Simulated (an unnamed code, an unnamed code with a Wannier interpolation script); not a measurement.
**MoS2 (2H monolayer): what limits a Wannier interpolation of GW**

Aim: vary the Wannier model and the GW settings for MoS2 (2H monolayer) and see what the interpolated bands lose.

Program: the unnamed code. Level of theory: maximally localised Wannier functions, PBE, plane waves, PAW. Results are calculated unless marked as measured.

### 1. Set-up

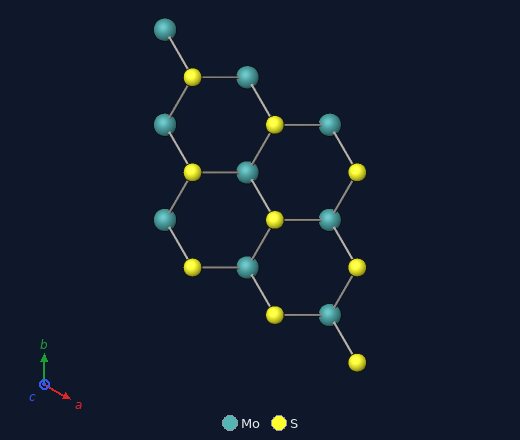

The cell as given, from above (molybdenum teal, sulfur yellow). 3×3×1 cells are drawn.

The cell holds 3 atoms: 1 Mo and 2 S. Its edges and angles: a = 3.185 Å, b = 3.185 Å, c = 29.500 Å, α = 90.0°, β = 90.0°, γ = 120.0°. Vacuum lies along c.

The structure was relaxed with PBE. The structure was generated from a model, not taken from a measurement. The runs that relaxed it are not among those shown. The default PAW set here is soft_2. Its files were made with PBE. The Coulomb interaction is cut off across the vacuum.

### 2. Wannier model on 24×24×1

Localised functions give a small Hamiltonian that interpolates between mesh points at no cost.

The input, input.yaml:

```yaml
crystal:
  lattice:
    - [3.1851833438, 0.0, 0.0]
    - [-1.5925916719, 2.7584496915, 0.0]
    - [0.0, 0.0, 29.5]
  atoms:
    - { symbol: Mo, position: [0.3333333333, 0.6666666667, 0.5] }
    - { symbol: S, position: [0.6666666667, 0.3333333333, 0.5529690683] }
    - { symbol: S, position: [0.6666666667, 0.3333333333, 0.4470309317] }
  periodic: [true, true, false]
kpoints:
  mp_grid: { grid: [12, 12, 1] }
hamiltonian:
  xc: pbe
scf:
  occupations: { method: fixed }
  n_extra_bands: 127
output:
  wannier:
    kmesh: [24, 24, 1]
    projections: [{ species: Mo, l: d, shell: 4 }, { species: S, l: p, shell: 3 }]
    minimise: true
    write_hr: true
    seedname: w
    conv_tol: 1.0e-07
    max_iter: 4000
    disentanglement:
      window: [-11.84, -0.09]
      frozen_window: [-11.84, -3.09]
      conv_tol: 1.0e-08
```

The run is started by

```bash
$ dft run input.yaml --threads 12 --pin off --max-ram 27648MiB --backend cpu --events-out ev --progress --plain --runs-dir out
```

Numbers of over 12 decimals in the logs are rounded to 6 here.

What it wrote:

```text
scf.n_extra_bands = 127 over 13 filled bands (N_el = 26.0): the run solves 140 bands
Engine: dft, x86_64-unknown-linux-gnu
Pseudopotentials: kind: paw
Pseudopotential: Mo, paw, valence charge 14, recommended cutoff 420 eV (normal), Mo.paw
Pseudopotential: S, paw, valence charge 6, recommended cutoff 420 eV (normal), S.paw
Functional definition: PBE
  parameter kappa = 0.804
  parameter beta = 0.066725
  exchange = pbe_x(kappa = kappa, mu = beta*pi^2/3)
  correlation = pbe_c(beta = beta)
Crystal: 3 atoms, lattice volume = 259.192 Å³
Basis set: ecut = 420 eV, 5127 PW (Γ)
Bands: 140, of which v1, the nominal top of the filled ones, is band 13 counted from 1 (12 counted from 0)
Symmetry: 12 space group operations
Space group: P-6m2 (ITA 187), of the structure as read, at distance tolerance 6.4e-5 Å
k-points: 19 of 144 (time reversal used)
Non-local potential: Mo, projectors of the file, l = 0: 3, l = 1: 2, l = 2: 2, l = 3: 1
Non-local potential: S, projectors of the file, l = 0: 2, l = 1: 2, l = 2: 2
PAW form: soft (Blöchl's): semilocal exchange-correlation on the pseudo side does not see the compensation charge
PAW one-centre angular grid: Mo, 590 points (default); XC on 64 Gauss nodes
PAW one-centre angular grid: S, 110 points (default); XC on 64 Gauss nodes
Initial density: superposition of atomic densities (neutral atoms: chi_scale 0, normalization atom), corrected by the library's trained network
Initial wavefunctions: pseudopotential atomic-orbital guess
Functional: x = pbe(κ = 0.804, μ = 0.219515), c = pbe(β = 0.066725)
SCF iter   1: F=—  HF=-6762.807985 eV  |F-HF|=—  |Δ(HF+E_count)|=         —  Δρ=2.44e-3  dr2=4.32e-3  ethr=1.77e-3  ⟨swp⟩=5.4  Hψ=9675  notcnv=0  defer=2365
preconditioner: auto → none  [insulator: Δε(μ)=1.645 eV  Ē_g=30.665 eV  n_scr=16 (ndim 8)  ℏωp=9.8 eV  f_vac=0.762  ε∞_Penn≈1.1]
SCF iter   2: F=—  HF=-6762.813549 eV  |F-HF|=—  |Δ(HF+E_count)|=   5.56e-3  Δρ=1.37e-3  dr2=3.19e-3  ethr=1.66e-5  ⟨swp⟩=4.1  Hψ=3554  notcnv=0  defer=2375
SCF iter   3: F=—  HF=-6762.817241 eV  |F-HF|=—  |Δ(HF+E_count)|=   3.69e-3  Δρ=1.42e-3  dr2=1.37e-2  ethr=1.23e-5  ⟨swp⟩=3.4  Hψ=720  notcnv=0  defer=2375  recentre
SCF iter   4: F=—  HF=-6762.815636 eV  |F-HF|=—  |Δ(HF+E_count)|=   1.61e-3  Δρ=5.41e-4  dr2=1.94e-4  ethr=1.23e-5  ⟨swp⟩=2.9  Hψ=590  notcnv=0  defer=2375
SCF iter   5: F=—  HF=-6762.816145 eV  |F-HF|=—  |Δ(HF+E_count)|=   5.09e-4  Δρ=2.86e-5  dr2=2.94e-6  ethr=7.45e-7  ⟨swp⟩=3.3  Hψ=725  notcnv=0  defer=2375
SCF iter   6: F=—  HF=-6762.816025 eV  |F-HF|=—  |Δ(HF+E_count)|=   1.20e-4  Δρ=1.53e-5  dr2=6.71e-7  ethr=1.13e-8  ⟨swp⟩=3.7  Hψ=1193  notcnv=0  defer=2371
SCF iter   7: F=-6762.816026 eV  HF=-6762.816026 eV  |F-HF|=4.85e-8  |Δ(HF+E_count)|=   5.33e-7  Δρ=3.57e-6  dr2=3.35e-8  ethr=3.85e-10  ⟨swp⟩=25.9  Hψ=46161  notcnv=0
SCF 1 converged in 7 iterations: F = -6762.816026 eV  dr2 = 3.35e-8
[...]
NSCF: frozen V_eff on 64 k-points
the Wannier pass solved 64 of the 576 points of its mesh, and has the states at the others by symmetry: states obtained by the crystal's operations at points that were solved too leave a residual of 6.09e-13 eV (read by the count's bands and the next), within 8.33e-6 eV
SCF converged after 7 iterations
Free energy (F): -6762.816026 eV
Harris-Foulkes:  -6762.816026 eV  (|F-HF|=4.85e-8)
Internal energy: -6762.816026 eV  (E = F + TS)
E sigma→0 (E₀):  -6762.816026 eV
Fermi energy:    -5.939281 eV
--- Per-component energies (eV) ---
  E_band       = -576.059408
  E_kinetic    = 654.875480
  E_local      = -43192.775975  (includes V_loc(G=0)·N_el)
  E_nonlocal   = 199.059728
  E_hartree    = 21160.185851
  E_xc         = -378.027607
  E_vxc        = -404.334311  (∫ρ·V_xc dr)
  E_paw        = -4401.469095  (= ΣΔE_a)
  E_vpaw       = -153.265860  (= ΣTr[D̂ρ^β])
  E_aug_tail   = 0.000042  (compensation charges beyond the density's cutoff)
  E_ewald      = 19195.335549
  E_smearing   = -0.000000  (= −TS)
  E_closure    = 0.000000  (closes the sum)
  Σ components = -6762.816026   (vs F -6762.816026, Δ=0.00e0)
--- Band table (eV; the first three rows and the last of 19) ---
  k-point 0: bands = [... 9 lower, -7.7046, -7.4462, -7.4462, -5.9393, -3.1884, -3.1884, -2.9404, -2.9404, ... 123 higher]
  k-point 1: bands = [... 9 lower, -8.1980, -7.6084, -7.1088, -5.9915, -3.3214, -3.2156, -3.0556, -3.0098, ... 123 higher]
  k-point 2: bands = [... 9 lower, -8.1460, -7.9909, -7.0159, -6.2260, -3.6444, -3.3749, -3.3237, -2.6000, ... 123 higher]
  k-point 18: bands = [... 9 lower, -9.4826, -8.8016, -8.0806, -5.9604, -4.2869, -2.8795, -2.4149, -1.0999, ... 123 higher]
  ° read free of the cell's end (the report's vacuum.weakly_bound_levels)
  °? not known for the slab's own: over its row's bound_up_to_ev there, or no deeper under its free states than its continued_xc_part_ev in size
Wannier search: line search 1 of at most 4000: gauge-dependent spread (as the search counts it) 1.0483678 Å², largest recent change 3.1e-1 Å² and fall left 2.7e-5 Å² against conv_tol 1.0e-7 Å², 0 stops escaped
```

Run time: 28 s. Hardware: 12 threads of Intel Xeon 6975P-C (Granite Rapids), shared host; peak memory 7.4 GiB.

This step gave:

* gauge-invariant spread: 17.98 Å²
* diagonal spread: 0.02506 Å²
* off-diagonal spread: 1.016 Å²
* total spread: 19.02 Å²
* least projectability: 0.5176
* localisation steps: 47
* disentanglement steps: 12
* r.m.s. interpolation error: 3.66e-5 eV
* r.m.s. error near the gap: 3.15e-5 eV

Near the gap the model misses directly solved bands by 0.0 meV r.m.s. and by 0 meV at most in the window tested. This tests the starting bands, not the corrections carried with them.

### 3. Wannier model on 12×12×1

Changes to input.yaml since step 2:

```diff
@@ -19,3 +19,3 @@
   wannier:
-    kmesh: [24, 24, 1]
+    kmesh: [12, 12, 1]
     projections: [{ species: Mo, l: d, shell: 4 }, { species: S, l: p, shell: 3 }]
```

What it wrote:

```text
[...]
Crystal: 3 atoms, lattice volume = 259.192 Å³
Basis set: ecut = 420 eV, 5127 PW (Γ)
Bands: 140, of which v1, the nominal top of the filled ones, is band 13 counted from 1 (12 counted from 0)
[... 1 set-up line as in the run before ...]
[...]
k-points: 19 of 144 (time reversal used)
[...]
SCF iter   1: F=—  HF=-6762.807985 eV  |F-HF|=—  |Δ(HF+E_count)|=         —  Δρ=2.44e-3  dr2=4.32e-3  ethr=1.77e-3  ⟨swp⟩=5.4  Hψ=9675  notcnv=0  defer=2365
[...]
SCF iter   7: F=-6762.816026 eV  HF=-6762.816026 eV  |F-HF|=4.85e-8  |Δ(HF+E_count)|=   5.33e-7  Δρ=3.57e-6  dr2=3.35e-8  ethr=3.85e-10  ⟨swp⟩=25.9  Hψ=46161  notcnv=0
SCF 1 converged in 7 iterations: F = -6762.816026 eV  dr2 = 3.35e-8
[...]
NSCF: frozen V_eff on 22 k-points
[...]
SCF converged after 7 iterations
Free energy (F): -6762.816026 eV
[...]
Internal energy: -6762.816026 eV  (E = F + TS)
E sigma→0 (E₀):  -6762.816026 eV
Fermi energy:    -5.939281 eV
[...]
--- Band table (eV; the first three rows and the last of 19) ---
  k-point 0: bands = [... 9 lower, -7.7046, -7.4462, -7.4462, -5.9393, -3.1884, -3.1884, -2.9404, -2.9404, ... 123 higher]
  k-point 1: bands = [... 9 lower, -8.1980, -7.6084, -7.1088, -5.9915, -3.3214, -3.2156, -3.0556, -3.0098, ... 123 higher]
  k-point 2: bands = [... 9 lower, -8.1460, -7.9909, -7.0159, -6.2260, -3.6444, -3.3749, -3.3237, -2.6000, ... 123 higher]
  k-point 18: bands = [... 9 lower, -9.4826, -8.8016, -8.0806, -5.9604, -4.2869, -2.8795, -2.4149, -1.0999, ... 123 higher]
  ° read free of the cell's end (the report's vacuum.weakly_bound_levels)
[...]
```

The job ended after 13 s (12 threads; peak memory 2.5 GiB; 2.2 min of CPU time).

Numbers from this step:

- gauge-invariant spread: 17.75 Å²
- diagonal spread: 0.02442 Å²
- off-diagonal spread: 1.032 Å²
- total spread: 18.80 Å²
- least projectability: 0.5176
- localisation steps: 49
- disentanglement steps: 3
- r.m.s. interpolation error: 1.30e-4 eV
- r.m.s. error near the gap: 1.37e-4 eV

Near the gap the model misses directly solved bands by 0.1 meV r.m.s. and by 1 meV at most in the window tested. This tests the starting bands, not the corrections carried with them.

Frozen up to 2.85 eV; above it the model need not follow the bands. Electronic bands along the path, in eV, zero at the valence-band top; v1 is the highest filled band, c1 the lowest empty one:

```csv
point,v4,v3,v2,v1,c1,c2,c3,c4
Γ,-1.77,-1.51,-1.51,0.00,2.75,2.75,3.00,3.00
M,-3.16,-1.86,-0.98,-0.63,2.23,2.74,3.85,4.29
K,-3.54,-2.86,-2.14,-0.02,1.65,3.06,3.52,4.84
Γ,-1.77,-1.51,-1.51,0.00,2.75,2.75,3.00,3.00
```

The same for Kohn-Sham, solved directly:

```csv
point,v4,v3,v2,v1,c1,c2,c3,c4
Γ,-1.77,-1.51,-1.51,0.00,2.75,2.75,3.00,3.00
M,-3.16,-1.86,-0.98,-0.63,2.23,2.74,3.85,4.29
K,-3.54,-2.86,-2.14,-0.02,1.65,3.06,3.52,4.84
Γ,-1.77,-1.51,-1.51,0.00,2.75,2.75,3.00,3.00
```

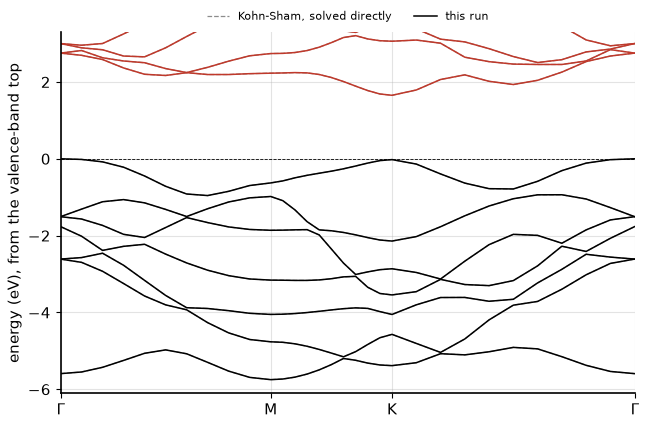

Electronic bands along the path; lines of filled and empty bands in two colours; dashed: Kohn-Sham, solved directly.

### 4. A faulty Wannier input

Changes to input.yaml since step 3:

```diff
@@ -27,4 +27,4 @@
     disentanglement:
-      window: [-11.84, -0.09]
-      frozen_window: [-11.84, -3.09]
+      window: [-11.84, -4.29]
+      frozen_window: [-11.84, -4.49]
       conv_tol: 1.0e-08
```

What it wrote:

```text
scf.n_extra_bands = 127 over 13 filled bands (N_el = 26.0): the run solves 140 bands
[... 9 set-up lines as in the run before ...]
Crystal: 3 atoms, lattice volume = 259.192 Å³
Basis set: ecut = 420 eV, 5127 PW (Γ)
Bands: 140, of which v1, the nominal top of the filled ones, is band 13 counted from 1 (12 counted from 0)
[... 2 set-up lines as in the run before ...]
k-points: 19 of 144 (time reversal used)
[... 8 set-up lines as in the run before ...]
[...]
SCF converged after 7 iterations
Free energy (F): -6762.816026 eV
Harris-Foulkes:  -6762.816026 eV  (|F-HF|=4.85e-8)
Internal energy: -6762.816026 eV  (E = F + TS)
E sigma→0 (E₀):  -6762.816026 eV
Fermi energy:    -5.939281 eV
--- Per-component energies (eV) ---
  E_band       = -576.059408
  E_kinetic    = 654.875480
  E_local      = -43192.775975  (includes V_loc(G=0)·N_el)
  E_nonlocal   = 199.059728
  E_hartree    = 21160.185851
  E_xc         = -378.027607
  E_vxc        = -404.334311  (∫ρ·V_xc dr)
  E_paw        = -4401.469095  (= ΣΔE_a)
  E_vpaw       = -153.265860  (= ΣTr[D̂ρ^β])
  E_aug_tail   = 0.000042  (compensation charges beyond the density's cutoff)
  E_ewald      = 19195.335549
  E_smearing   = -0.000000  (= −TS)
  E_closure    = 0.000000  (closes the sum)
  Σ components = -6762.816026   (vs F -6762.816026, Δ=0.00e0)
--- Band table (eV; the first three rows and the last of 19) ---
  k-point 0: bands = [... 9 lower, -7.7046, -7.4462, -7.4462, -5.9393, -3.1884, -3.1884, -2.9404, -2.9404, ... 123 higher]
  k-point 1: bands = [... 9 lower, -8.1980, -7.6084, -7.1088, -5.9915, -3.3214, -3.2156, -3.0556, -3.0098, ... 123 higher]
  k-point 2: bands = [... 9 lower, -8.1460, -7.9909, -7.0159, -6.2260, -3.6444, -3.3749, -3.3237, -2.6000, ... 123 higher]
  k-point 18: bands = [... 9 lower, -9.4826, -8.8016, -8.0806, -5.9604, -4.2869, -2.8795, -2.4149, -1.0999, ... 123 higher]
  ° read free of the cell's end (the report's vacuum.weakly_bound_levels)
  °? not known for the slab's own: over its row's bound_up_to_ev there, or no deeper under its free states than its continued_xc_part_ev in size
Error: output.wannier: at mesh point 0 (counted from 0) output.wannier.disentanglement.window holds 7 states for 11 functions, beside 0 of inner shells that are left out. Raise the window's top, and output.wannier.disentanglement.top_band where it is typed. No Wannier file is written
```

Elapsed: 11 s, on 12 threads; peak memory 2.5 GiB.

The self-consistent loop converged; the step after it was not made. The program's words: output.wannier: at mesh point 0 (counted from 0) output.wannier.disentanglement.window holds 7 states for 11 functions, beside 0 of inner shells that are left out. Raise the window's top, and output.wannier.disentanglement.top_band where it is typed. No Wannier file is written

The fault put into this input: an outer window with too few states.

### 5. G0W0: 12×12×1 mesh, 421 empty bands, screening to 80 eV

Now the one-shot GW correction: screening in the RPA, then the self-energy of the levels asked for.

This step: G0W0 on PBE, plane waves, PAW.

input.yaml, the sections that differ from step 4:

```yaml
scf:
  occupations: { method: fixed }
gw:
  n_empty_bands: 421
  ecut_chi: 80.0
  qp_bands: [v7, c3]
  screening: { model: contour_deformation }
# crystal, kpoints, hamiltonian: as in step 4
# output: removed
```

What it wrote:

```text
[...]
Crystal: 3 atoms, lattice volume = 259.192 Å³
Basis set: ecut = 420 eV, 5127 PW (Γ)
Bands: 17, of which v1, the nominal top of the filled ones, is band 13 counted from 1 (12 counted from 0)
[... 1 set-up line as in the run before ...]
[...]
k-points: 19 of 144 (time reversal used)
[...]
0    14     -3.1884   -13.7110    -4.0049   -18.4387  0.7178    -2.4489    -2.4656  root
[...]
18    13     -5.9605   -19.2193     0.3434   -18.8925  0.7194    -5.9439    -5.9439  root
    18    14     -4.2870   -16.2191    -3.5379   -20.5040  0.7161    -3.5254    -3.5400  root
    18    15     -2.8796   -12.6897    -4.4061   -17.8454  0.7180    -2.1100    -2.1300  root
    18    16     -2.4150   -15.2418    -4.9188   -20.8592  0.6721    -1.6808    -1.7164  root
[key lines of the parts left out:]
SCF converged after 7 iterations
Free energy (F): -6762.816026 eV
Fermi energy:    -5.939375 eV
```

Elapsed: 14 min, on 12 threads; peak memory 8.6 GiB.

The G0W0 gap on the mesh is 2.404 eV.

### 6. G0W0: 6×6×1 mesh, 421 empty bands, screening to 80 eV

Changes to input.yaml since step 5:

```diff
@@ -11,3 +11,3 @@
 kpoints:
-  mp_grid: { grid: [12, 12, 1] }
+  mp_grid: { grid: [6, 6, 1] }
 hamiltonian:
```

What it wrote:

```text
[...]
Crystal: 3 atoms, lattice volume = 259.192 Å³
Basis set: ecut = 420 eV, 5127 PW (Γ)
Bands: 17, of which v1, the nominal top of the filled ones, is band 13 counted from 1 (12 counted from 0)
[... 1 set-up line as in the run before ...]
[...]
k-points: 7 of 36 (time reversal used)
[...]
0    14     -3.1871   -13.7003    -4.0323   -18.4387  0.7143    -2.4628    -2.4810  root
[...]
6    13     -5.9580   -19.3271     0.4537   -18.8924  0.7144    -5.9391    -5.9391  root
     6    14     -4.2861   -16.1052    -3.6582   -20.5037  0.7109    -3.5284    -3.5458  root
     6    15     -2.8782   -12.6946    -4.4269   -17.8452  0.7144    -2.1334    -2.1546  root
     6    16     -2.4125   -15.2521    -4.9217   -20.8592  0.6699    -1.6932    -1.7272  root
[key lines of the parts left out:]
SCF converged after 7 iterations
Free energy (F): -6762.814725 eV
Fermi energy:    -5.938491 eV
```

It took 49 s on 12 threads; peak memory 5.5 GiB.

The G0W0 gap on the mesh is 2.393 eV.

### 7. G0W0: 12×12×1 mesh, 195 empty bands, screening to 48 eV, plasmon pole

input.yaml, the sections that differ from step 6:

```yaml
kpoints:
  mp_grid: { grid: [12, 12, 1] }
gw:
  n_empty_bands: 195
  ecut_chi: 48
  qp_bands: [v7, c3]
  screening: { model: godby_needs }
# crystal, hamiltonian, scf: as in step 6
```

What it wrote:

```text
[...]
Crystal: 3 atoms, lattice volume = 259.192 Å³
Basis set: ecut = 420 eV, 5127 PW (Γ)
Bands: 17, of which v1, the nominal top of the filled ones, is band 13 counted from 1 (12 counted from 0)
[... 1 set-up line as in the run before ...]
[...]
k-points: 19 of 144 (time reversal used)
[...]
0    14     -3.1884   -13.7110    -3.6461   -18.4387  0.7773    -2.0977    -2.1068  root
[...]
18    13     -5.9605   -19.2193     0.5777   -18.8925  0.7764    -5.7099    -5.7096  root
    18    14     -4.2870   -16.2191    -3.1672   -20.5040  0.7783    -3.1615    -3.1694  root
    18    15     -2.8796   -12.6897    -4.0954   -17.8454  0.7819    -1.8100    -1.8193  root
    18    16     -2.4150   -15.2418    -4.3903   -20.8592  0.7727    -1.1753    -1.1879  root
[key lines of the parts left out:]
SCF converged after 7 iterations
Free energy (F): -6762.816026 eV
Fermi energy:    -5.939375 eV
```

Wall time 2 min (12 threads); peak memory 3.5 GiB; 21 min of CPU time.

The G0W0 gap on the mesh is 2.540 eV.

### 8. Interpolated results

Times are wall times on 12 threads of Intel Xeon 6975P-C (Granite Rapids), shared host, good to a factor of about two.

```csv
GW mesh,empty bands,cutoff (eV),frequency,gap on mesh (eV),gap over zone (eV),direct gap (eV),valence width (eV),GW time
12×12×1,421,80,contour deformation,2.404,2.404,2.404,6.068,14 min
6×6×1,421,80,contour deformation,2.393,2.395,2.395,6.065,49 s
12×12×1,195,48,plasmon pole,2.540,2.540,2.540,6.390,2 min
```

### 9. Summary of results

* 12×12×1 mesh, 421 empty bands, screening to 80 eV: 2.40 eV
* 6×6×1 mesh, 421 empty bands, screening to 80 eV: 2.39 eV
* 12×12×1 mesh, 195 empty bands, screening to 48 eV, plasmon pole: 2.54 eV

The largest change, +0.14 eV in the gap over the zone, comes with 12×12×1 mesh, 195 empty bands, screening to 48 eV, plasmon pole. The first run is a reference, not a converged one, and where a row moves several settings no single cause can be named. Rows on another GW mesh add that mesh's corrections to the bands of the one model. Coarser Wannier mesh (12×12×1): the miss near the gap goes from under 1 (the model on 24×24×1) to under 1 meV and the total spread from 19.0 to 18.8 Å². With 6×6×1 mesh, 421 empty bands, screening to 80 eV the gap over the zone moves by −0.01 eV and that on the mesh by −0.01 eV. With 12×12×1 mesh, 195 empty bands, screening to 48 eV, plasmon pole the gap over the zone moves by +0.14 eV and that on the mesh by +0.14 eV. Gaps over the zone and on the mesh differ where an edge lies off the mesh, or where a GW run starts from another density: the starting gap over the zone is 1.652 eV, on the GW meshes it is 1.652 eV. The many-body steps are scalar-relativistic: spin-orbit coupling is not in them.

[Paths, hosts, dates, memory and timing lines, banners, echoed tables and standing remarks are left out of the program output.]

[Logs are printed without paths, hosts, clocks, repeated set-up lines and the standing remarks that a program may print on its own settings, such as how far it seeks lower states.]

[Runs of the session that timed out or met a known fault of the program may be left out.]

[Hosts, paths, dates, database ids (printed as entryN), source tags and the programs' standing remarks are cut or masked in the printed files.]
